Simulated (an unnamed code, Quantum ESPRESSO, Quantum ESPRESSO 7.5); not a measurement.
## Ballistic transmission: Ru chain with one atom pushed 1.0 Å aside at constant bond length

Wanted: the transmission near the Fermi level and the conductance of this junction: Ru chain with one atom pushed 1.0 Å aside at constant bond length.

Program: Quantum ESPRESSO 7.5. Level of theory: plane-wave DFT, PBE, GBRV ultrasoft pseudopotentials (cross-check by the unnamed code with PAW datasets). Results are calculated unless marked as measured.

**1. Set-up**

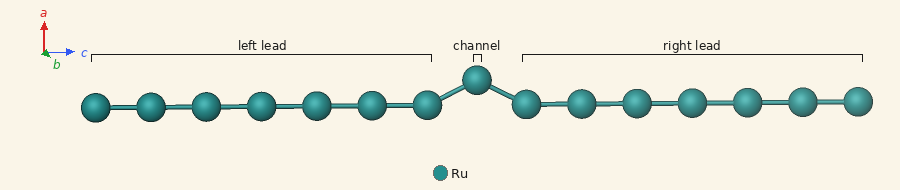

The starting structure, seen from the side, with the c axis across the page (ruthenium teal).

The cell holds 15 atoms: 15 Ru. Cell: a = 7.500 Å, b = 7.500 Å, c = 33.281 Å, α = 90.0°, β = 90.0°, γ = 90.0°. Regions: left lead, 7 atoms (7 Ru); channel, 1 atom (1 Ru); right lead, 7 atoms (7 Ru). Vacuum lies along a and b. The structure is stacked along c, and the current runs across the ab planes.

**2. Ground state**

One periodic cell holds a stretch of lead, the junction and more lead; the atoms stay as built.

Input file scf.in:

```
&control
  prefix = 'scf'
  outdir = './out'
  pseudo_dir = './pseudo'
  calculation = 'scf'
  tprnfor = .true.
/
&system
  ibrav = 0
  nat = 15
  ntyp = 1
  ecutwfc = 34
  ecutrho = 170
  occupations = 'smearing'
  smearing = 'mv'
  degauss = 0.01
/
&electrons
  conv_thr = 1e-07
  mixing_beta = 0.25
  electron_maxstep = 120
  mixing_mode = 'local-TF'
/
ATOMIC_SPECIES
  Ru  101.0700  ru_pbe_v1.2.uspp.F.UPF
CELL_PARAMETERS angstrom
  7.50000000000000 0.00000000000000 0.00000000000000
  0.00000000000000 7.50000000000000 0.00000000000000
  0.00000000000000 0.00000000000000 33.28112887414927
ATOMIC_POSITIONS crystal
  Ru  0.500000000000 0.500000000000 0.000000000000
  Ru  0.500000000000 0.500000000000 0.067605879852
  Ru  0.500000000000 0.500000000000 0.135211759704
  Ru  0.500000000000 0.500000000000 0.202817639556
  Ru  0.500000000000 0.500000000000 0.270423519407
  Ru  0.500000000000 0.500000000000 0.338029399259
  Ru  0.500000000000 0.500000000000 0.405635279111
  Ru  0.633333333000 0.500000000000 0.466197060074
  Ru  0.500000000000 0.500000000000 0.526758841037
  Ru  0.500000000000 0.500000000000 0.594364720889
  Ru  0.500000000000 0.500000000000 0.661970600741
  Ru  0.500000000000 0.500000000000 0.729576480593
  Ru  0.500000000000 0.500000000000 0.797182360444
  Ru  0.500000000000 0.500000000000 0.864788240296
  Ru  0.500000000000 0.500000000000 0.932394120148
K_POINTS automatic
  1 1 3 0 0 0
```

Command:

```sh
$ OMP_NUM_THREADS=1 mpirun -n 4 pw.x -nk 1 -in scf.in > scf.out
```

Output:

```text
Program PWSCF v.7.5 starts
[citation notice left out]

     Parallel version (MPI & OpenMP), running on       4 processor cores
     Number of MPI processes:                 4
     Threads/MPI process:                     1

     MPI processes distributed on     1 nodes
[...]
Current dimensions of program PWSCF are:
     Max number of different atomic species (ntypx) = 10
     Max number of k-points (npk) =  40000
     Max angular momentum in pseudopotentials (lmaxx) =  4
     Message from routine setup:
     using ibrav=0 with symmetry is DISCOURAGED, use correct ibrav instead

     R & G space division:  proc/nbgrp/npool/nimage =       4
     Subspace diagonalization in iterative solution of the eigenvalue problem:
     a serial algorithm will be used

     Parallelization info
     --------------------
     sticks:   dense  smooth     PW     G-vecs:    dense   smooth      PW
     Min         677     544    138               118213    84602   10762
     Max         678     545    139               118236    84617   10775
     Sum        2709    2177    553               472881   338433   43069

     Using Slab Decomposition

     bravais-lattice index     =            0
     lattice parameter (alat)  =      14.1729  a.u.
     unit-cell volume          =   12633.3107 (a.u.)^3
     number of atoms/cell      =           15
     number of atomic types    =            1
     number of electrons       =       240.00
     number of Kohn-Sham states=          144
     kinetic-energy cutoff     =      34.0000  Ry
     charge density cutoff     =     170.0000  Ry
     scf convergence threshold =      1.0E-07
     mixing beta               =       0.2500
     number of iterations used =            8  local-TF  mixing
     Exchange-correlation= SLA  PW   PBE  PBE
                           (   1   4   3   4   0   0   0)

     celldm(1)=  14.172946  celldm(2)=   0.000000  celldm(3)=   0.000000
     celldm(4)=   0.000000  celldm(5)=   0.000000  celldm(6)=   0.000000

     crystal axes: (cart. coord. in units of alat)
               a(1) = (   1.000000   0.000000   0.000000 )
               a(2) = (   0.000000   1.000000   0.000000 )
               a(3) = (   0.000000   0.000000   4.437484 )

     reciprocal axes: (cart. coord. in units 2 pi/alat)
               b(1) = (  1.000000  0.000000  0.000000 )
               b(2) = (  0.000000  1.000000  0.000000 )
               b(3) = (  0.000000  0.000000  0.225353 )

     PseudoPot. # 1 for Ru read from file:
     ./pseudo/ru_pbe_v1.2.uspp.F.UPF
     Pseudo is Ultrasoft + core correction, Zval = 16.0
     Generated by new atomic code, or converted to UPF format
     Using radial grid of  967 points,  6 beta functions with:
                l(1) =   0
                l(2) =   0
                l(3) =   1
                l(4) =   1
                l(5) =   2
                l(6) =   2
     Q(r) pseudized with  8 coefficients,  rinner =    1.300   1.300   1.300
                                                       1.300   1.300

     atomic species   valence    mass     pseudopotential
     Ru               16.00   101.07000     Ru( 1.00)

      2 Sym. Ops. (no inversion) found

   Cartesian axes

     site n.     atom                  positions (alat units)
         1        Ru     tau(   1) = (   0.5000000   0.5000000   0.0000000  )
         2        Ru     tau(   2) = (   0.5000000   0.5000000   0.3000000  )
         3        Ru     tau(   3) = (   0.5000000   0.5000000   0.6000000  )
         4        Ru     tau(   4) = (   0.5000000   0.5000000   0.9000000  )
         5        Ru     tau(   5) = (   0.5000000   0.5000000   1.2000000  )
         6        Ru     tau(   6) = (   0.5000000   0.5000000   1.5000000  )
         7        Ru     tau(   7) = (   0.5000000   0.5000000   1.8000000  )
         8        Ru     tau(   8) = (   0.6333333   0.5000000   2.0687419  )
         9        Ru     tau(   9) = (   0.5000000   0.5000000   2.3374838  )
        10        Ru     tau(  10) = (   0.5000000   0.5000000   2.6374838  )
        11        Ru     tau(  11) = (   0.5000000   0.5000000   2.9374838  )
        12        Ru     tau(  12) = (   0.5000000   0.5000000   3.2374838  )
        13        Ru     tau(  13) = (   0.5000000   0.5000000   3.5374838  )
        14        Ru     tau(  14) = (   0.5000000   0.5000000   3.8374838  )
        15        Ru     tau(  15) = (   0.5000000   0.5000000   4.1374838  )

     number of k points=     2  Marzari-Vanderbilt smearing, width (Ry)=  0.0100
                       cart. coord. in units 2pi/alat
        k(    1) = (   0.0000000   0.0000000   0.0000000), wk =   0.6666667
        k(    2) = (   0.0000000   0.0000000   0.0751176), wk =   1.3333333

     Dense  grid:   472881 G-vectors     FFT dimensions: (  60,  60, 270)

     Smooth grid:   338433 G-vectors     FFT dimensions: (  54,  54, 240)

     Estimated max dynamical RAM per process >     594.04 MB

     Estimated total dynamical RAM >       2.32 GB

     Initial potential from superposition of free atoms

     starting charge     224.9998, renormalised to     240.0000

     negative rho (up, down):  1.135E+00 0.000E+00
     Starting wfcs are  195 randomized atomic wfcs

     total cpu time spent up to now is        8.2 secs

     per-process dynamical memory:   164.8 Mb

     Self-consistent Calculation

     iteration #  1     ecut=    34.00 Ry     beta= 0.25
     Davidson diagonalization with overlap
     ethr =  1.00E-02,  avg # of iterations =  3.0

     negative rho (up, down):  1.485E+00 0.000E+00

     total cpu time spent up to now is       30.2 secs

     total energy              =   -2912.01673378 Ry
     estimated scf accuracy    <      59.91802858 Ry

     iteration #  2     ecut=    34.00 Ry     beta= 0.25
[...]
negative rho (up, down):  1.703E+00 0.000E+00

[...]
total energy              =   -2908.29831829 Ry
     estimated scf accuracy    <      20.90591314 Ry

     iteration #  3     ecut=    34.00 Ry     beta= 0.25
[...]
negative rho (up, down):  1.683E+00 0.000E+00

[...]
total energy              =   -2908.99017956 Ry
     estimated scf accuracy    <       3.05260538 Ry

     iteration #  4     ecut=    34.00 Ry     beta= 0.25
[...]
negative rho (up, down):  1.596E+00 0.000E+00

[...]
total energy              =   -2909.44390574 Ry
     estimated scf accuracy    <       0.26475238 Ry

     iteration #  5     ecut=    34.00 Ry     beta= 0.25
[...]
iteration # 12     ecut=    34.00 Ry     beta= 0.25
[...]
negative rho (up, down):  1.080E+00 0.000E+00

[...]
total energy              =   -2909.41555650 Ry
     estimated scf accuracy    <       0.00036569 Ry

     iteration # 13     ecut=    34.00 Ry     beta= 0.25
[...]
negative rho (up, down):  1.068E+00 0.000E+00

[...]
total energy              =   -2909.41526573 Ry
     estimated scf accuracy    <       0.00018873 Ry

     iteration # 14     ecut=    34.00 Ry     beta= 0.25
[...]
negative rho (up, down):  1.066E+00 0.000E+00

[...]
total energy              =   -2909.41525636 Ry
     estimated scf accuracy    <       0.00011218 Ry

[...]
iteration # 17     ecut=    34.00 Ry     beta= 0.25
[...]
negative rho (up, down):  1.065E+00 0.000E+00

[...]
total energy              =   -2909.41527616 Ry
     estimated scf accuracy    <       0.00000205 Ry

     iteration # 18     ecut=    34.00 Ry     beta= 0.25
[...]
negative rho (up, down):  1.065E+00 0.000E+00

[...]
total energy              =   -2909.41527629 Ry
     estimated scf accuracy    <       0.00000174 Ry

     iteration # 19     ecut=    34.00 Ry     beta= 0.25
[...]
negative rho (up, down):  1.065E+00 0.000E+00

[...]
total energy              =   -2909.41527603 Ry
     estimated scf accuracy    <       0.00000118 Ry

     iteration # 20     ecut=    34.00 Ry     beta= 0.25
[...]
negative rho (up, down):  1.065E+00 0.000E+00

[...]
total energy              =   -2909.41527617 Ry
     estimated scf accuracy    <       0.00000059 Ry

     iteration # 21     ecut=    34.00 Ry     beta= 0.25
[...]
negative rho (up, down):  1.065E+00 0.000E+00

[...]
total energy              =   -2909.41527633 Ry
     estimated scf accuracy    <       0.00000039 Ry

     iteration # 22     ecut=    34.00 Ry     beta= 0.25
[...]
negative rho (up, down):  1.065E+00 0.000E+00

[...]
total energy              =   -2909.41527645 Ry
     estimated scf accuracy    <       0.00000033 Ry

     iteration # 23     ecut=    34.00 Ry     beta= 0.25
[...]
negative rho (up, down):  1.065E+00 0.000E+00

[...]
total energy              =   -2909.41527688 Ry
     estimated scf accuracy    <       0.00000015 Ry

     iteration # 24     ecut=    34.00 Ry     beta= 0.25
[...]
negative rho (up, down):  1.065E+00 0.000E+00

[...]
End of self-consistent calculation

          k = 0.0000 0.0000 0.0000 ( 42245 PWs)   bands (ev):

   -74.3967 -74.3562 -74.3447 -74.3077 -74.2898 -74.2284 -74.2201 -74.1399
   -74.1351 -74.0654 -74.0402 -73.9866 -73.9675 -73.9412 -73.9354 -45.9443
   -45.9139 -45.7530 -45.7172 -45.4080 -45.3608 -44.9428 -44.9078 -44.4702
   -44.4081 -44.1452 -44.0891 -44.0810 -44.0806 -44.0691 -44.0690 -44.0546
   -44.0430 -44.0357 -44.0180 -43.9929 -43.9875 -43.9785 -43.9776 -43.9340
   -43.9337 -43.9309 -43.9224 -43.8752 -43.8747 -43.8593 -43.8518 -43.8130
   -43.8087 -43.7979 -43.7911 -43.7741 -43.7702 -43.7669 -43.7646 -43.7513
   -43.7323 -43.5920 -43.5053 -43.4309  -7.2931  -7.0808  -6.7050  -6.2906
    -6.0094  -5.7236  -5.6912  -5.6481  -5.5926  -5.4528  -5.4134  -5.3048
    -5.2120  -5.1711  -5.0217  -4.8315  -4.7292  -4.4093  -4.3059  -4.0418
    -4.0277  -3.9475  -3.7378  -3.4466  -3.2841  -3.2314  -3.2274  -3.1837
    -3.1793  -3.1671  -3.1490  -3.1065  -3.0892  -3.0629  -3.0259  -3.0128
    -2.9869  -2.9415  -2.9188  -2.9181  -2.8007  -2.7866  -2.6731  -2.6480
    -2.6441  -2.6361  -2.5810  -2.4970  -2.3657  -2.3457  -2.3380  -2.2743
    -2.2588  -2.1632  -2.1115  -2.0990  -2.0371  -2.0243  -2.0077  -1.9979
    -1.9904  -1.9064  -1.8728  -1.8556  -1.8012  -1.7472  -1.7411  -1.7266
    -1.4875  -1.3280  -1.2692  -1.1463  -1.0646  -0.9078  -0.8686  -0.8597
    -0.5487  -0.5149  -0.4343  -0.3481  -0.2335  -0.1761   0.1255   0.2428

          k = 0.0000 0.0000 0.0751 ( 42313 PWs)   bands (ev):

   -74.3966 -74.3581 -74.3396 -74.3175 -74.2753 -74.2509 -74.1957 -74.1668
   -74.1090 -74.0815 -74.0290 -73.9947 -73.9607 -73.9456 -73.9337 -45.9541
   -45.8862 -45.8153 -45.6361 -45.5147 -45.2428 -45.0819 -44.7642 -44.5986
   -44.2905 -44.1452 -44.1437 -44.0901 -44.0808 -44.0781 -44.0680 -44.0595
   -44.0481 -44.0266 -44.0198 -44.0097 -43.9755 -43.9694 -43.9577 -43.9483
   -43.9187 -43.9112 -43.9069 -43.8917 -43.8837 -43.8468 -43.8450 -43.8256
   -43.8120 -43.7958 -43.7878 -43.7835 -43.7769 -43.7729 -43.7691 -43.7588
   -43.6999 -43.6090 -43.4954 -43.4336  -7.2959  -7.0695  -6.7295  -6.2775
    -5.9254  -5.7320  -5.7082  -5.6866  -5.6196  -5.4976  -5.4834  -5.3403
    -5.2004  -4.9923  -4.9247  -4.8902  -4.6144  -4.5406  -4.3520  -4.2647
    -4.0261  -3.7109  -3.6967  -3.4581  -3.3919  -3.2349  -3.2204  -3.2053
    -3.1827  -3.1499  -3.1282  -3.0995  -3.0900  -3.0626  -3.0129  -2.9876
    -2.9421  -2.9216  -2.8715  -2.8192  -2.7982  -2.7971  -2.7609  -2.7378
    -2.6295  -2.5743  -2.5659  -2.4902  -2.4703  -2.4045  -2.3588  -2.3584
    -2.2661  -2.2422  -2.2003  -2.1059  -2.0867  -1.9969  -1.9531  -1.9128
    -1.8709  -1.8180  -1.8061  -1.7767  -1.7484  -1.7426  -1.6811  -1.6718
    -1.6423  -1.4388  -1.3570  -1.2746  -1.1227  -0.9184  -0.7535  -0.6860
    -0.6737  -0.4828  -0.3263  -0.2537  -0.2065  -0.1544   0.0728   0.1417

     the Fermi energy is    -1.9203 ev

!    total energy              =   -2909.41527706 Ry
     estimated scf accuracy    <       0.00000005 Ry
     smearing contrib. (-TS)   =      -0.00324484 Ry
     internal energy E=F+TS    =   -2909.41203222 Ry

     The total energy is F=E-TS. E is the sum of the following terms:
     one-electron contribution =   -4158.67886883 Ry
     hartree contribution      =    2038.85671361 Ry
     xc contribution           =    -385.95824295 Ry
     ewald contribution        =    -403.63163405 Ry

     convergence has been achieved in  24 iterations

     negative rho (up, down):  1.065E+00 0.000E+00

     Forces acting on atoms (cartesian axes, Ry/au):

     atom    1 type  1   force =     0.00165914    0.00000000    0.00242222
     atom    2 type  1   force =    -0.00142081    0.00000000   -0.00182574
     atom    3 type  1   force =     0.00009614    0.00000000   -0.00024920
     atom    4 type  1   force =    -0.00472738    0.00000000    0.00248177
     atom    5 type  1   force =     0.00707922    0.00000000   -0.00984925
     atom    6 type  1   force =     0.00781047    0.00000000    0.01694910
     atom    7 type  1   force =    -0.00615607    0.00000000    0.00040460
     atom    8 type  1   force =    -0.00868073    0.00000000   -0.00000460
     atom    9 type  1   force =    -0.00615515    0.00000000   -0.00041213
     atom   10 type  1   force =     0.00780930    0.00000000   -0.01695432
     atom   11 type  1   force =     0.00707880    0.00000000    0.00985235
     atom   12 type  1   force =    -0.00472813    0.00000000   -0.00249057
     atom   13 type  1   force =     0.00009653    0.00000000    0.00023942
     atom   14 type  1   force =    -0.00142056    0.00000000    0.00183021
     atom   15 type  1   force =     0.00165923    0.00000000   -0.00239386

     Total force =     0.035036     Total SCF correction =     0.000730

[...]
=------------------------------------------------------------------------------=
   JOB DONE.
=------------------------------------------------------------------------------=
```

Elapsed: 7 min, on 4 MPI ranks of Arm Neoverse N1, shared host; peak memory 2.3 GiB; 28 min of CPU time.

This step gave:

- free energy: -39584.6114 eV
- Fermi energy: -1.920 eV

The program's own clock; routines nest. Time by routine:

```csv
routine,wall time (s),calls
PWSCF,418.7,1
electrons,406.8,1
c_bands,301.5,24
cegterg,296.9,48
h_psi,176.2,189
fftw,142.6,37256
vloc_psi,123.5,189
sum_band,58.84,24
calbec,39.39,245
h_psi:calbec,25.89,189
mix_rho,25.76,24
add_vuspsi,25.68,189
s_psi,25.57,189
newd,17.75,25
```

The run needed 24 iterations to bring the estimated error under 1e-07 Ry; the largest force on any atom, held or free, is 0.48 eV/Å.

[end of part 1 of 4]

[Logs are printed without paths, hosts, clocks, repeated set-up lines and the standing remarks that a program may print on its own settings, such as how far it seeks lower states.]

[Hosts, paths, dates, database ids (printed as entryN), source tags and the programs' standing remarks are cut or masked in the printed files.]

[Maps of the electrostatic potential energy from the unnamed code leave out the sawtooth potential of an applied field or a dipole correction, so their vacuum need not be flat; planar profiles and work functions include it.]
